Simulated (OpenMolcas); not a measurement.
# C3H8S (2-propanethiol): a chain of runs

Wanted: a single-point energy (HF/ANO-RCC-MB), then the energy (CASSCF(2,2)/ANO-RCC-VDZP), then a single-point energy (CASPT2(2,2)/ANO-RCC-VDZP), then the energy (CASPT2(2,2)/ANO-RCC-VDZP), then a single-point energy (CASPT2(2,2)/ANO-RCC-VDZP), then the energy (CASPT2(2,2)/ANO-RCC-VDZP) of C3H8S (2-propanethiol). 

The results are computed with OpenMolcas 26.06.

## Step 1: Starting point

C3H8S: 12 atoms, total charge 0, spin state singlet. SMILES: `CC(C)S`. The shape is that of a PBE0-D4/def2-TZVP optimisation. This is one conformer, not always the lowest.

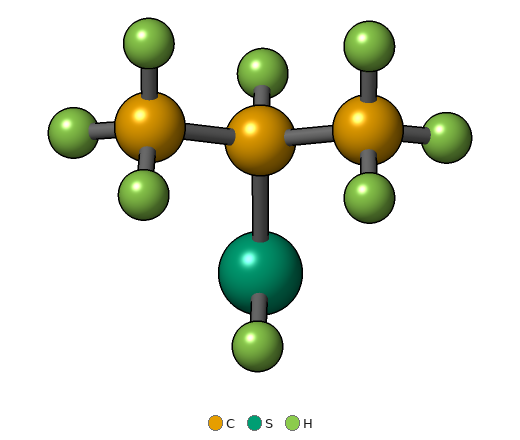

Viewed from a chosen angle; carbon amber, sulfur teal, hydrogen green.

## Step 2: A single-point energy at HF/ANO-RCC-MB (DKH2) (run 1)

Input file step1.input:

```
&gateway
  coord
  12
  bohr
  C     -1.35720130     1.70698961    -1.21981821
  C      0.43312523    -0.49435235    -0.80143285
  C      1.88859229    -0.26286090     1.65880159
  S     -1.17862218    -3.52622895    -1.05881355
  H     -2.35497670     1.53200097    -3.01411317
  H     -2.76674802     1.79316112     0.28931707
  H     -0.31728502     3.49467052    -1.21377109
  H      1.77615358    -0.57920106    -2.37406293
  H      2.96535823     1.50271021     1.69754098
  H      0.59375195    -0.24623131     3.26960414
  H      3.19552688    -1.83624688     1.90824544
  H     -2.73197706    -3.18891284     0.92256429
  basis=ANO-RCC-MB
  group=NoSym

&seward

&scf
  prorbitals=0
```

Run with:

```bash
export MOLCAS_MEM=1860
pymolcas step1.input > step1.log
```

The program printed (excerpt; [...] marks lines left out):

```text
--- Start Module: gateway ---
[...]
--- Stop Module: gateway /rc=_RC_ALL_IS_WELL_ ---
--- Start Module: seward ---
[...]
      Basis functions           32
--- Stop Module: seward /rc=_RC_ALL_IS_WELL_ ---
[...]
--- Start Module: scf ---
[...]
       Convergence after   9 Iterations
[...]
::    Total SCF energy                               -516.7225335089
[...]
      Total spin, S                                     0.0000000000
[...]
      Total electronic charge=   42.000000
      Total            charge=   -0.000000
[...]
      Dipole Moment (debye):
      Origin of the operator (angstrom)=   -0.1792   -0.6880   -0.2555
                   X=  2.7522E-01               Y=  1.7408E+00               Z=  8.8060E-01           Total=  1.9702E+00
      Quadrupole Moment (debye*angstrom):
[...]
--- Stop Module: scf /rc=_RC_ALL_IS_WELL_ ---
[...]
```

It took 5.1 s on 1 thread of Intel Xeon Platinum 8488C (Sapphire Rapids), shared host; peak memory 0.38 GiB.

## Step 3: A single-point energy at CASSCF(2,2)/ANO-RCC-VDZP (DKH2, RICD fitting) (run 2)

Input file step2.input:

```
>>> EXPORT MOLCAS_PRINT=2

&GATEWAY
  Coord
  12
  bohr
  C     -1.35720130     1.70698961    -1.21981821
  C      0.43312523    -0.49435235    -0.80143285
  C      1.88859229    -0.26286090     1.65880159
  S     -1.17862218    -3.52622895    -1.05881355
  H     -2.35497670     1.53200097    -3.01411317
  H     -2.76674802     1.79316112     0.28931707
  H     -0.31728502     3.49467052    -1.21377109
  H      1.77615358    -0.57920106    -2.37406293
  H      2.96535823     1.50271021     1.69754098
  H      0.59375195    -0.24623131     3.26960414
  H      3.19552688    -1.83624688     1.90824544
  H     -2.73197706    -3.18891284     0.92256429
  Basis = ANO-RCC-MB
  Group = NoSym

&SEWARD

&RASSCF
  FileOrb = $CurrDir/step1.ScfOrb
  Alter = 2
  1 18 21
  1 22 31
  Spin = 1
  Nactel = 2 0 0
  Inactive = 20
  Ras2 = 2
  OrbListing = Nothing
>>> COPY $Project.RunFile RUNFIL1
>>> COPY $Project.RasOrb INPORB

&GATEWAY
  Coord
  12
  bohr
  C     -1.35720130     1.70698961    -1.21981821
  C      0.43312523    -0.49435235    -0.80143285
  C      1.88859229    -0.26286090     1.65880159
  S     -1.17862218    -3.52622895    -1.05881355
  H     -2.35497670     1.53200097    -3.01411317
  H     -2.76674802     1.79316112     0.28931707
  H     -0.31728502     3.49467052    -1.21377109
  H      1.77615358    -0.57920106    -2.37406293
  H      2.96535823     1.50271021     1.69754098
  H      0.59375195    -0.24623131     3.26960414
  H      3.19552688    -1.83624688     1.90824544
  H     -2.73197706    -3.18891284     0.92256429
  Basis = ANO-RCC-VDZP
  Group = NoSym
  RICD

&SEWARD
>>> COPY $Project.RunFile RUNFIL2

&EXPBAS

&RASSCF
  FileOrb = $Project.ExpOrb
  Spin = 1
  Nactel = 2 0 0
  Inactive = 20
  Ras2 = 2
  OrbListing = Nothing
  OrbAppear = Compact
```

Run with:

```bash
export MOLCAS_MEM=1860
pymolcas step2.input > step2.log
```

The program printed (excerpt; [...] marks lines left out):

```text
--- Start Module: gateway ---
[...]
--- Stop Module: gateway /rc=_RC_ALL_IS_WELL_ ---
[...]
      Basis functions           32
[...]
      Number of active orbitals                  2
[...]
      Spin quantum number                      0.0
[...]
      Active orbitals                            2
[...]
      Number of CSFs                             3
[...]
      Number of root(s) required                 1
[...]
      Convergence after 20 iterations
[...]
      printout of CI-coefficients larger than  0.05 for root  1
      energy=    -516.736854
      conf/sym  11     Coeff  Weight
             1  20   0.99552 0.99106
             3  02  -0.09454 0.00894
      Natural orbitals and occupation numbers for root  1
      sym 1:   1.982126   0.017874
      ************************************************************************************************************************
      *                                                    Final results                                                     *
[...]
::    RASSCF root number  1 Total energy:   -516.73685434
[...]
      Basis functions          100
[...]
--- Start Module: expbas ---
[...]
--- Stop Module: expbas /rc=_RC_ALL_IS_WELL_ ---
--- Start Module: rasscf ---
[...]
      Convergence after 12 iterations
[...]
      Natural orbitals and occupation numbers for root  1
      sym 1:   1.982666   0.017334
      ************************************************************************************************************************
      *                                                    Final results                                                     *
[...]
::    RASSCF root number  1 Total energy:   -516.99232352
[...]
      Total electronic charge=   42.000000
      Total            charge=   -0.000000
[...]
      Dipole Moment (debye):
      Origin of the operator (angstrom)=   -0.1792   -0.6880   -0.2555
                   X=  3.7827E-01               Y=  1.6350E+00               Z=  7.1284E-01           Total=  1.8233E+00
      Quadrupole Moment (debye*angstrom):
[...]
--- Stop Module: rasscf /rc=_RC_ALL_IS_WELL_ ---
[...]
```

It took 18 s on 1 thread of Intel Xeon Platinum 8488C (Sapphire Rapids), shared host; peak memory 0.38 GiB.

Runs 3 to 4 aren't shown in full; the table further down has their settings and results.

## Step 4: A single-point energy at CASPT2(2,2)/ANO-RCC-VDZP (DKH2, RICD fitting, ipea shift 0.25 Eh, pt2 variant SS, sigma2 shift 0.3) (run 5)

Input file step5.inp:

```
&GATEWAY
COORD
12
bohr
C     -1.35720130     1.70698961    -1.21981821
C      0.43312523    -0.49435235    -0.80143285
C      1.88859229    -0.26286090     1.65880159
S     -1.17862218    -3.52622895    -1.05881355
H     -2.35497670     1.53200097    -3.01411317
H     -2.76674802     1.79316112     0.28931707
H     -0.31728502     3.49467052    -1.21377109
H      1.77615358    -0.57920106    -2.37406293
H      2.96535823     1.50271021     1.69754098
H      0.59375195    -0.24623131     3.26960414
H      3.19552688    -1.83624688     1.90824544
H     -2.73197706    -3.18891284     0.92256429
BASIS=ANO-RCC-VDZP
GROUP=NoSym
RICD
&SEWARD
&RASSCF
FILEORB=$CurrDir/step2.RasOrb
SPIN=1
NACTEL=2 0 0
INACTIVE=20
RAS2=2
ORBLISTING=Nothing
ORBAPPEAR=Compact
&CASPT2
SIG2=0.3
```

Run with:

```bash
export MOLCAS_MEM=1860
pymolcas step5.inp > step5.log
```

The program printed (excerpt; [...] marks lines left out):

```text
--- Start Module: gateway ---
[...]
--- Stop Module: gateway /rc=_RC_ALL_IS_WELL_ ---
[...]
      Basis functions          100
[...]
--- Start Module: rasscf ---
[...]
      Number of active orbitals                  2
[...]
      Spin quantum number                      0.0
[...]
      Active orbitals                            2
[...]
      Number of CSFs                             3
[...]
      Number of root(s) required                 1
[...]
      Convergence after  4 iterations
[...]
      printout of CI-coefficients larger than  0.05 for root  1
      energy=    -516.992324
      conf/sym  11     Coeff  Weight
             1  20   0.99566 0.99133
             3  02  -0.09310 0.00867
      Natural orbitals and occupation numbers for root  1
      sym 1:   1.982666   0.017334
      ************************************************************************************************************************
      *                                                    Final results                                                     *
[...]
::    RASSCF root number  1 Total energy:   -516.99232352
[...]
      Total electronic charge=   42.000000
      Total            charge=   -0.000000
[...]
      Dipole Moment (debye):
      Origin of the operator (angstrom)=   -0.1792   -0.6880   -0.2555
                   X=  3.7831E-01               Y=  1.6350E+00               Z=  7.1286E-01           Total=  1.8233E+00
      Quadrupole Moment (debye*angstrom):
[...]
--- Stop Module: rasscf /rc=_RC_ALL_IS_WELL_ ---
[...]
--- Start Module: caspt2 ---
[...]
      E2 (Variational):          -0.5746400249
      Total energy:            -517.5669635414
[...]
      Reference weight:           0.82260
[...]
::    CASPT2 Root  1     Total energy:   -517.56696354
[...]
--- Stop Module: caspt2 /rc=_RC_ALL_IS_WELL_ ---
[...]
```

Run time: 10 s. Hardware: 1 thread of Intel Xeon Platinum 8488C (Sapphire Rapids), shared host; peak memory 0.082 GiB.

## Step 5: A single-point energy at CASPT2(2,2)/ANO-RCC-VDZP (DKH2, RICD fitting, ipea shift 0.25 Eh, pt2 variant SS, sigma2 shift 0.5) (run 6)

Input file step6.inp:

```
&GATEWAY
Coord
12
bohr
C     -1.35720130     1.70698961    -1.21981821
C      0.43312523    -0.49435235    -0.80143285
C      1.88859229    -0.26286090     1.65880159
S     -1.17862218    -3.52622895    -1.05881355
H     -2.35497670     1.53200097    -3.01411317
H     -2.76674802     1.79316112     0.28931707
H     -0.31728502     3.49467052    -1.21377109
H      1.77615358    -0.57920106    -2.37406293
H      2.96535823     1.50271021     1.69754098
H      0.59375195    -0.24623131     3.26960414
H      3.19552688    -1.83624688     1.90824544
H     -2.73197706    -3.18891284     0.92256429
Basis=ANO-RCC-VDZP
Group=NoSym
RICD
&SEWARD
&RASSCF
FileOrb=$CurrDir/step2.RasOrb
Spin=1
Nactel=2 0 0
Inactive=20
Ras2=2
OrbListing=Nothing
OrbAppear=Compact
&CASPT2
Sig2=0.5
```

Run with:

```bash
export MOLCAS_MEM=1860
pymolcas step6.inp > step6.log
```

The program printed (excerpt; [...] marks lines left out):

```text
--- Start Module: gateway ---
[...]
--- Stop Module: gateway /rc=_RC_ALL_IS_WELL_ ---
[...]
      Basis functions          100
[...]
--- Start Module: rasscf ---
[...]
      Number of active orbitals                  2
[...]
      Spin quantum number                      0.0
[...]
      Active orbitals                            2
[...]
      Number of CSFs                             3
[...]
      Number of root(s) required                 1
[...]
      Convergence after  4 iterations
[...]
      printout of CI-coefficients larger than  0.05 for root  1
      energy=    -516.992324
      conf/sym  11     Coeff  Weight
             1  20   0.99566 0.99133
             3  02  -0.09310 0.00867
      Natural orbitals and occupation numbers for root  1
      sym 1:   1.982666   0.017334
      ************************************************************************************************************************
      *                                                    Final results                                                     *
[...]
::    RASSCF root number  1 Total energy:   -516.99232352
[...]
      Total electronic charge=   42.000000
      Total            charge=   -0.000000
[...]
      Dipole Moment (debye):
      Origin of the operator (angstrom)=   -0.1792   -0.6880   -0.2555
                   X=  3.7831E-01               Y=  1.6350E+00               Z=  7.1286E-01           Total=  1.8233E+00
      Quadrupole Moment (debye*angstrom):
[...]
--- Stop Module: rasscf /rc=_RC_ALL_IS_WELL_ ---
[...]
--- Start Module: caspt2 ---
[...]
      E2 (Variational):          -0.5746399456
      Total energy:            -517.5669634621
[...]
      Reference weight:           0.82262
[...]
::    CASPT2 Root  1     Total energy:   -517.56696346
[...]
--- Stop Module: caspt2 /rc=_RC_ALL_IS_WELL_ ---
[...]
```

It took 10 s on 1 thread of Intel Xeon Platinum 8488C (Sapphire Rapids), shared host; peak memory 0.082 GiB.

## Step 6: Overview of the runs

```tsv
run	level	integral approximation	active rule	energy (Eh)	dipole moment (D) of the reference	wall time
1	HF/ANO-RCC-MB (DKH2)	none	–	-516.722534	1.97	5.1 s
2	CASSCF(2,2)/ANO-RCC-VDZP (DKH2, RICD fitting)	RICD	bond pair	-516.992324	1.82	18 s
3	CASPT2(2,2)/ANO-RCC-VDZP (DKH2, RICD fitting, ipea shift 0.25 Eh, pt2 variant SS, sigma2 shift 0.1)	RICD	bond pair	-517.566964	1.82	10 s
4	CASPT2(2,2)/ANO-RCC-VDZP (DKH2, RICD fitting, ipea shift 0.25 Eh, pt2 variant SS, sigma2 shift 0.2)	RICD	bond pair	-517.566964	1.82	12 s
5	CASPT2(2,2)/ANO-RCC-VDZP (DKH2, RICD fitting, ipea shift 0.25 Eh, pt2 variant SS, sigma2 shift 0.3)	RICD	bond pair	-517.566964	1.82	10 s
6	CASPT2(2,2)/ANO-RCC-VDZP (DKH2, RICD fitting, ipea shift 0.25 Eh, pt2 variant SS, sigma2 shift 0.5)	RICD	bond pair	-517.566963	1.82	10 s
```

## Step 7: Outcome

| quantity | value |
| --- | --- |
| run 6, CASPT2(2,2)/ANO-RCC-VDZP: total energy | -517.56696 Eh |
| run 6, CASPT2(2,2)/ANO-RCC-VDZP: dipole moment (CASSCF density) | 1.82 D |

What this shows: In run 1 the basis is minimal, so the values are rough. All runs together took 66 s, the longest 18 s.
